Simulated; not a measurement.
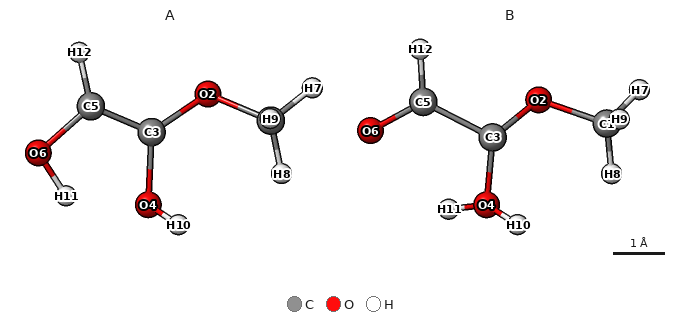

Two geometries of C3H6O3, drawn at one scale. One is the start of a relaxation, the other its converged end. A ball-and-stick model, seen face on.

The calculation used an electronic-structure code, RKS PBE0-D4/STO-3G. (no spin polarisation; force threshold 0.02 eV/Å; at most 50 steps)

Q: Which geometry has the lower energy?

A: Structure A is the relaxed one. The run was meant to prepare an end point of a later path (hydrogen shift) calculation, from a guessed geometry; whether the relaxed structure still is that end point isn't judged here. The energy falls by 125.9 kcal/mol in 19 accepted moves (20 points after the start). The largest force component goes from 7.1 to 0.0085 eV/Å. The line search rejected the trial step at point 7 of the run, counted from 0. The largest move after the best rigid fit is that of H11, 1.17 Å. Largest moves by element: H 1.17 Å, O 0.72 Å, C 0.58 Å. Among the contacts that change: O6–H11 2.237 → 1.041 Å, O4–H11 1.009 → 1.716 Å, C3–C5 1.533 → 1.355 Å, C5–O6 1.256 → 1.397 Å. New bonds form: O6–H11 (2.24 → 1.04 Å). Bonds break: O4–H11 (1.01 → 1.72 Å). Bond angles that change, for instance: O2–C3–C5 108.0° → 125.9°, C3–C5–H12 117.7° → 126.0°, C3–C5–O6 123.3° → 116.7°.

Limits of the set-up: STO-3G is a minimal basis, so the numbers are rough.

The PBE0-D4/STO-3G relaxation behind this (12 atoms in its input) took 2.9 min (wall time) on one thread (processor not recorded). Launch command: `dft run input.yaml --threads 1 --pin off --max-ram 2048MiB --backend cpu --events-out ev --progress --plain --runs-dir out`. The program was a development build.
